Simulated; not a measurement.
# CoSi2/CaF2/CoSi2: conductance against the thickness of the layer, part 3 of 6

Wanted: T(E), the conductance and its decay constant for CoSi2/CaF2/CoSi2. Both electrodes are CoSi2 fluorite(111); the barrier is CaF2 fluorite(111) (whole trilayers). In the first transport cell, after relaxation, the nearest pair of electrode and barrier is Si–F at 3.02 Å, along the normal, too long for a bond, at the lower face and Si–F at 3.02 Å, along the normal, too long for a bond, at the upper one. A gap without bonds adds to the barrier. All share a net of side 3.79 Å, which strains the lower electrode by +0.0 % and the barrier by -2.7 %, against typed lattice constants near PBE's. The first steps treat the bulk electrodes alone.

PBE DFT, plane waves, PAW files (the session's first sound run).

So far. Step 3 (Relaxation): The largest force component on a free atom ends at 6.0e-4 eV/Å. At one or more of this run's solves the program warned of density in the dipole ramp over its bound, where dipole, forces and levels can be off.

## 4. T(E) of the junction

This step: PBE DFT, plane waves, PAW files; ballistic transmission by layer matching between semi-infinite leads.

System of this step: CoSi2/CaF2/CoSi2. The cell holds 61 atoms: 18 Co, 34 Si, 6 F and 3 Ca. Cell: a = 3.790 Å, b = 3.790 Å, c = 79.089 Å, α = 90.0°, β = 90.0°, γ = 120.0°. Regions: left electrode, 26 atoms (9 Co and 17 Si); barrier, 9 atoms (6 F and 3 Ca); right electrode, 26 atoms (17 Si and 9 Co). Vacuum lies along c.

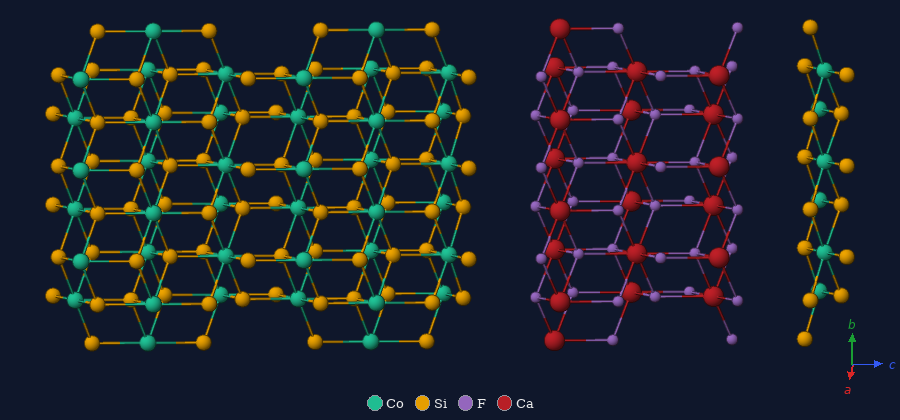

The cell of this step (cobalt teal, silicon orange, fluorine purple, calcium red). Drawn is a stretch of 33 Å of the 65 Å that the atoms span along c, seen along the normal of the bc plane, with neighbouring cells across it.

The relaxed core is set between ideal electrode layers (this cell holds 9 atomic planes between the electrodes; where that differs from the relaxed slab, whole periods were copied in or cut out without a new relaxation), which the solver continues as semi-infinite leads. A wide energy window on a coarse mesh (12×12) shows where the Fermi level lies against the barrier's bands; the projected density of states shows how far the metals' states reach in.

File input.yaml:

```yaml
crystal:
  lattice:
    - [3.79, 0.0, 0.0]
    - [-1.895, 3.2822362803, 0.0]
    - [0.0, 0.0, 79.0894882917]
  atoms:
    - { symbol: Co, position: [0.66666667, 0.33333333, 0.0885073371] }
    - { symbol: Si, position: [0.0, 0.0, 0.0982560723] }
    - { symbol: Si, position: [0.66666667, 0.33333333, 0.1178489819] }
    - { symbol: Co, position: [0.0, 0.0, 0.1275977171] }
    - { symbol: Si, position: [0.33333333, 0.66666667, 0.1373464522] }
    - { symbol: Si, position: [0.0, 0.0, 0.1569393619] }
    - { symbol: Co, position: [0.33333333, 0.66666667, 0.1666880971] }
    - { symbol: Si, position: [0.66666667, 0.33333333, 0.1764368322] }
    - { symbol: Si, position: [0.33333333, 0.66666667, 0.1960297419] }
    - { symbol: Co, position: [0.66666667, 0.33333333, 0.2057784771] }
    - { symbol: Si, position: [0.0, 0.0, 0.2155272122] }
    - { symbol: Si, position: [0.66666667, 0.33333333, 0.2351201219] }
    - { symbol: Co, position: [0.0, 0.0, 0.2448688571] }
    - { symbol: Si, position: [0.33333333, 0.66666667, 0.2546175922] }
    - { symbol: Si, position: [0.0, 0.0, 0.2742105019] }
    - { symbol: Co, position: [0.33333333, 0.66666667, 0.2839592371] }
    - { symbol: Si, position: [0.66666667, 0.33333333, 0.2937079722] }
    - { symbol: Si, position: [0.33333333, 0.66666667, 0.3133008819] }
    - { symbol: Co, position: [0.66666667, 0.33333333, 0.3230496171] }
    - { symbol: Si, position: [0.0, 0.0, 0.3327983522] }
    - { symbol: Si, position: [0.66666667, 0.33333333, 0.3523912619] }
    - { symbol: Co, position: [0.0, 0.0, 0.3621399971] }
    - { symbol: Si, position: [0.33333333, 0.66666667, 0.3718887322] }
    - { symbol: Si, position: [0.0, 0.0, 0.3914816419] }
    - { symbol: Co, position: [0.33333333, 0.66666667, 0.4012303771] }
    - { symbol: Si, position: [0.66666667, 0.33333333, 0.4097144988] }
    - { symbol: F, position: [0.66666667, 0.33333333, 0.4479248294] }
    - { symbol: Ca, position: [0.0, 0.0, 0.4586742694] }
    - { symbol: F, position: [0.33333333, 0.66666667, 0.4693166256] }
    - { symbol: F, position: [0.0, 0.0, 0.4893658885] }
    - { symbol: Ca, position: [0.33333333, 0.66666667, 0.5000000025] }
    - { symbol: F, position: [0.66666667, 0.33333333, 0.5106340761] }
    - { symbol: F, position: [0.33333333, 0.66666667, 0.5306833606] }
    - { symbol: Ca, position: [0.66666667, 0.33333333, 0.5413256981] }
    - { symbol: F, position: [0.0, 0.0, 0.5520751569] }
    - { symbol: Si, position: [0.0, 0.0, 0.5902855006] }
    - { symbol: Co, position: [0.33333333, 0.66666667, 0.5987696229] }
    - { symbol: Si, position: [0.66666667, 0.33333333, 0.6085183581] }
    - { symbol: Si, position: [0.33333333, 0.66666667, 0.6281112678] }
    - { symbol: Co, position: [0.66666667, 0.33333333, 0.6378600029] }
    - { symbol: Si, position: [0.0, 0.0, 0.6476087381] }
    - { symbol: Si, position: [0.66666667, 0.33333333, 0.6672016478] }
    - { symbol: Co, position: [0.0, 0.0, 0.6769503829] }
    - { symbol: Si, position: [0.33333333, 0.66666667, 0.6866991181] }
    - { symbol: Si, position: [0.0, 0.0, 0.7062920278] }
    - { symbol: Co, position: [0.33333333, 0.66666667, 0.7160407629] }
    - { symbol: Si, position: [0.66666667, 0.33333333, 0.7257894981] }
    - { symbol: Si, position: [0.33333333, 0.66666667, 0.7453824078] }
    - { symbol: Co, position: [0.66666667, 0.33333333, 0.7551311429] }
    - { symbol: Si, position: [0.0, 0.0, 0.7648798781] }
    - { symbol: Si, position: [0.66666667, 0.33333333, 0.7844727878] }
    - { symbol: Co, position: [0.0, 0.0, 0.7942215229] }
    - { symbol: Si, position: [0.33333333, 0.66666667, 0.8039702581] }
    - { symbol: Si, position: [0.0, 0.0, 0.8235631678] }
    - { symbol: Co, position: [0.33333333, 0.66666667, 0.8333119029] }
    - { symbol: Si, position: [0.66666667, 0.33333333, 0.8430606381] }
    - { symbol: Si, position: [0.33333333, 0.66666667, 0.8626535478] }
    - { symbol: Co, position: [0.66666667, 0.33333333, 0.8724022829] }
    - { symbol: Si, position: [0.0, 0.0, 0.8821510181] }
    - { symbol: Si, position: [0.66666667, 0.33333333, 0.9017439277] }
    - { symbol: Co, position: [0.0, 0.0, 0.9114926629] }
kpoints:
  mp_grid: { grid: [8, 8, 1] }
scf:
  occupations: { method: fermi_dirac, width: 0.1 }
  max_iter: 150
hamiltonian:
  xc: pbe
output:
  transmission:
    kmesh: [12, 12]
    e_range: [-2, 3]
    de: 0.1
    leads: [[11, 14], [47, 50]]
  dos: { projected: true, e_range: [-6, 5], de: 0.05 }
  write_potential: true
  write_density: true
  volumetric_format: npy
  elf: true
```

Command:

```
> dft run input.yaml --threads 8 --pin off --max-ram 24576MiB --backend cpu --events-out ev --progress --plain --runs-dir out
```

Numbers of over 12 decimals in the logs are rounded to 6 here.

What it wrote:

```text
Warning: the atoms were moved onto the symmetric positions of the space group found under crystal.symmetry.tolerance 1.0e-5 (fractional; no operation is sought that the atoms, as they stand in a round, miss by more than twice it, and no atom is moved by as much as it), and the run uses the moved positions. Before a round's move an operation carried an atom to 2.56e-6 Å from where it should land, the largest such dist [...]
[...]
Crystal: 61 atoms, lattice volume = 983.848 Å³
Basis set: ecut = 420 eV, 19273 PW (Γ)
Bands: 318, of which v1, the nominal top of the filled ones, is band 257 counted from 1 (256 counted from 0)
Symmetry: 12 space group operations
[...]
k-points: 10 of 64
[...]
SCF iter   1: F=—  HF=-124225.969796 eV  |F-HF|=—  |Δ(HF+E_count)|=         —  Δρ=1.08e-2  dr2=2.22e1  ethr=1.77e-3  ⟨swp⟩=9.1  Hψ=16815  notcnv=0  defer=190
[...]
SCF iter  12: F=-124225.782897 eV  HF=-124225.782897 eV  |F-HF|=2.52e-8  |Δ(HF+E_count)|=   1.20e-8  Δρ=2.39e-6  dr2=5.17e-8  ethr=1.95e-11  ⟨swp⟩=18.2  Hψ=16676  notcnv=0
SCF 1 converged in 12 iterations: F = -124225.782897 eV  dr2 = 5.17e-8
[...]
transmission: 153 of 1520 steps passed
transmission: 313 of 1520 steps passed
[...]
transmission: 1520 of 1520 steps passed
WARN: The output density's exchange-correlation potential varies sharply where the density is thin. Do not read a vacuum level from v_tot or v_xc, or from such a field of the output density. On a cell that repeats whose density bears no net charge and no dipole along the vacuum's axis use v_es (v_loc + v_h of the components); under efield.dipole_correction with no amplitude use v_es + v_field, which holds any externa [...]
SCF converged after 12 iterations
Free energy (F): -124225.782897 eV
[...]
Internal energy: -124224.984238 eV  (E = F + TS)
E sigma→0 (E₀):  -124225.383567 eV
Entropy (-TS):   -0.798659 eV (-13.093 meV/atom)
Fermi energy:    8.785943 eV
[...]
--- Band table (eV; the first three rows and the last of 10) ---
  k-point 0: bands = [... 253 lower, 10.3144, 10.5484, 10.5513, 10.7169, 10.7176, 10.8248, 10.8248, 10.8248, ... 57 higher]
  k-point 1: bands = [... 253 lower, 9.8051, 10.0568, 10.0568, 10.1795, 10.1800, 10.2823, 10.2823, 10.4820, ... 57 higher]
  k-point 2: bands = [... 253 lower, 8.9709, 9.1981, 9.1981, 9.3313, 9.3313, 9.6136, 9.6136, 9.6913, ... 57 higher]
  k-point 9: bands = [... 253 lower, 8.1750, 8.2274, 8.2274, 8.2641, 8.2641, 8.2782, 8.2782, 8.3074, ... 57 higher]
--- Transmission ---
  basis      : 109 plane waves across, 80 finite elements along
  points     : 19, standing for a mesh of 12 x 12
  energies   : 51 from -2.000000 to 3.000000 eV about the Fermi level, 0.100000 eV apart; the leads are filled to 0.000000 eV, and channels, transmission and decay are at 0.000000 eV
  crystal 0  : Si2Co1, at the sites [11, 14], period 3.0916 Å, over 25.76 Å; its Hamiltonian steps by up to 6.9 meV
    offset         : up to 0.0000 Å between an atom of the period and one for which it stands
    channels       : 1.270833e0 a spin
    conductance    : none, the energies end too early or step too widely for 300 K: set another output.transmission.e_range or a lower de, or, where they end at an eighth of basis.ecutwfc, a higher one
    slowest decay  : 0.1526 /Å at (0.4167, 0.0833)
[...]
channels       : 1.270833e0 a spin
[...]
slowest decay  : 0.1526 /Å at (0.4167, 0.0833)
  junction   : crystal 0 to crystal 1, 20.91 to 58.18 Å
    transmission   : 5.059098e-8 a spin
[...]
```

Run time: 3.2 min. Hardware: 8 threads of Arm Neoverse V1, shared host; peak memory 13 GiB; 23 min of CPU time.

The column dr2 measures how far the density is from self-consistency, as an energy; F and HF (Harris–Foulkes) agree once it is small.

This step gave:

| Quantity | Value |
| --- | --- |
| free energy | -124225.7829 eV |
| Fermi energy | 8.786 eV |
| level to which the leads are filled | 0 eV from the Fermi level |
| transmission at the Fermi level (a spin, zone mean) | 5.06e-8 |
| channels of the lower lead | 1.271 |
| channels of the upper lead | 1.271 |
| potential step in the lower lead | 6.9 meV |
| potential step in the upper lead | 6.9 meV |

One spin. Transmission, zone mean against energy, zero at the Fermi level:

```csv
energy (eV),"transmission, zone mean"
-2.0000,4.0e-8
-1.8000,4.7e-8
-1.5000,1.7e-7
-1.3000,7.0e-9
-1.0000,1.2e-8
-0.8000,1.7e-8
-0.5000,2.6e-8
-0.3000,4.5e-8
0.0000,5.1e-8
0.2000,6.2e-8
0.5000,8.5e-8
0.7000,1.2e-7
1.0000,9.6e-8
1.2000,1.8e-7
1.5000,5.7e-7
1.7000,6.8e-6
2.0000,4.3e-6
2.2000,4.3e-6
2.5000,2.2e-5
2.7000,2.4e-4
3.0000,4.9e-5
```

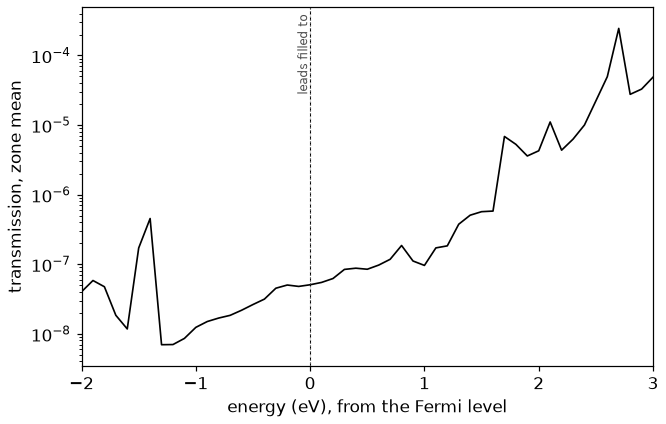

Transmission, zone mean against energy.

One spin. The open channels, zone mean, lower lead = upper lead by energy, zero at the Fermi level:

```csv
energy (eV),"open channels, zone mean, lower lead = upper lead"
-2.000,1.49
-1.500,1.28
-1.000,1.63
-0.500,1.84
0.000,1.27
0.500,0.979
1.000,0.556
1.500,0.514
2.000,1.30
2.500,1.80
3.000,0.875
```

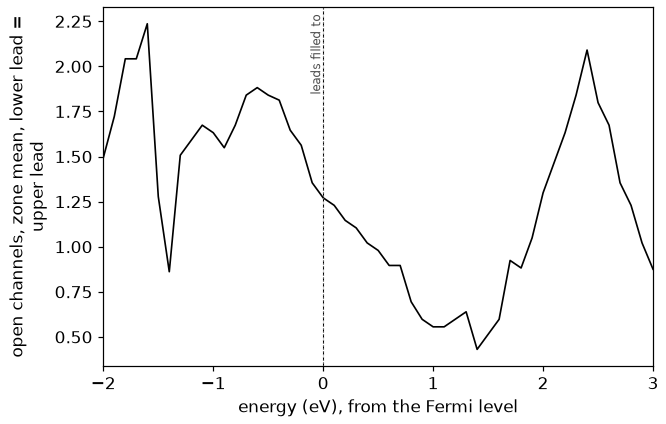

Open channels, zone mean, lower lead = upper lead against energy.

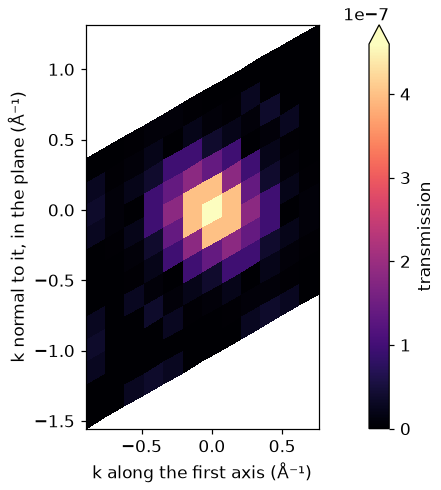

Transmission over k1 and k2. At 0.0000 eV from the Fermi level.

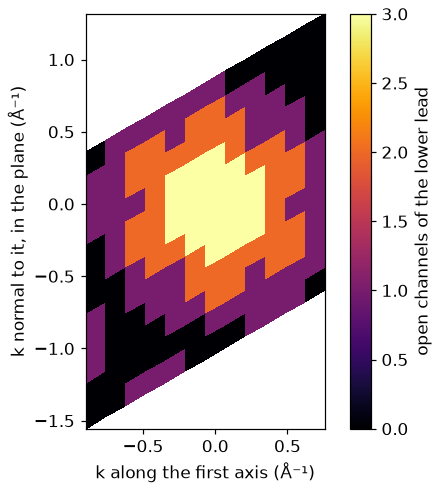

Open channels of the lower lead over k1 and k2. At 0.0000 eV from the Fermi level.

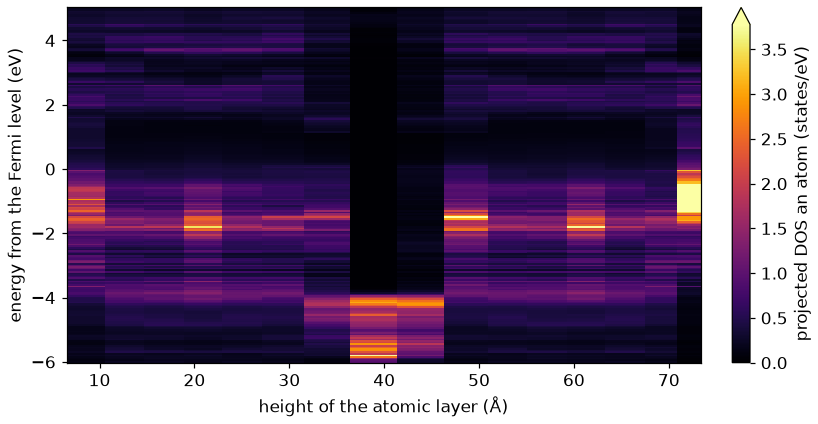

Projected DOS an atom over height of the atomic layer and energy from the Fermi level. Layers: Co Si Si Co Si Si Co Si Si Co Si Si Co Si Si Co Si Si Co Si Si Co Si Si Co Si F Ca F F Ca F F Ca F Si Co Si Si Co Si Si Co Si Si Co Si Si Co Si Si Co Si Si Co Si Si Co Si Si Co; projections on atoms miss part of the total, and the computed bands can run out at the top of the range; a column is the mean of 4 neighbouring layers, the last of those left over.

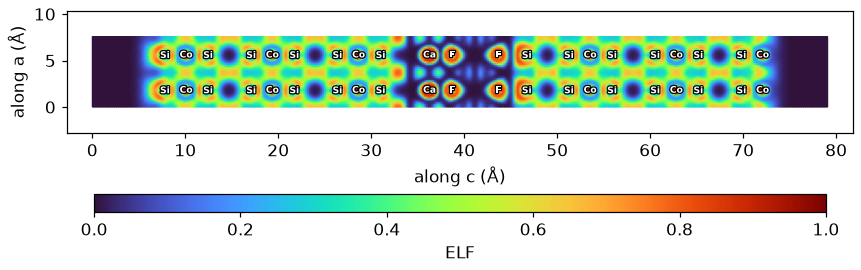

ELF in the ca plane at fractional y = 0.000, with atoms of Si and Co and Ca and F within 0.2 Å of it. It is the smooth field of the valence electrons, not physical close to the nuclei. The map starts off the cell's origin, so that atoms lie inside it.

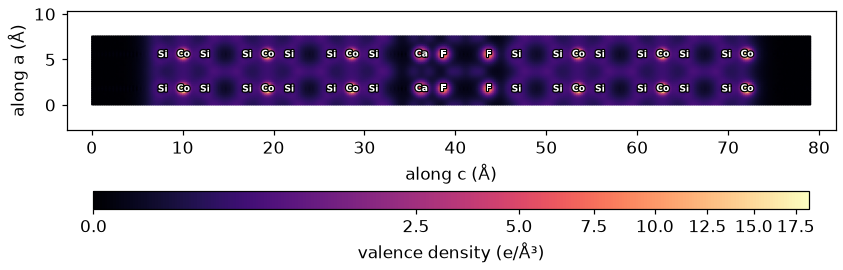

Valence density in the ca plane at fractional y = 0.000, with atoms of Si and Co and Ca and F within 0.2 Å of it. It is the smooth field of the valence electrons, not physical close to the nuclei. The map starts off the cell's origin, so that atoms lie inside it. The colour scale is stretched toward low values.

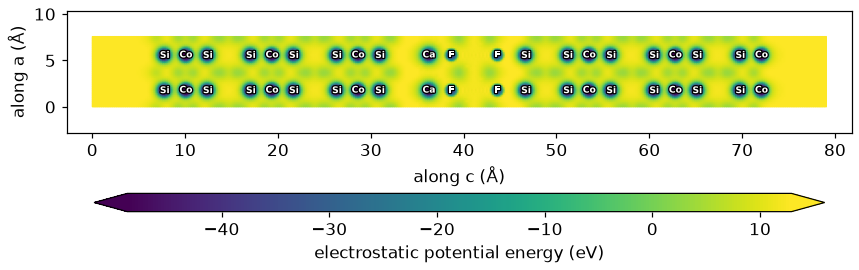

Electrostatic potential energy in the ca plane at fractional y = 0.000, with atoms of Si and Co and Ca and F within 0.2 Å of it. With pseudopotentials it is smooth inside the atoms' cores, unlike the true potential. The map starts off the cell's origin, so that atoms lie inside it.

At the Fermi level the transmission is 5.1e-8, as a zone mean for one spin on this coarse mesh. At the Fermi level the layers of this cell's barrier hold from 2.9e-5 to 0.013 states an eV and atom. In the worse lead the potential repeats within 6.9 meV, which the program lets pass.

[end of part 3 of 6]

[Logs are printed without paths, hosts, clocks, repeated set-up lines and the standing remarks that a program may print on its own settings, such as how far it seeks lower states.]

[Hosts, paths, dates, database ids (printed as entryN), source tags and the programs' standing remarks are cut or masked in the printed files.]
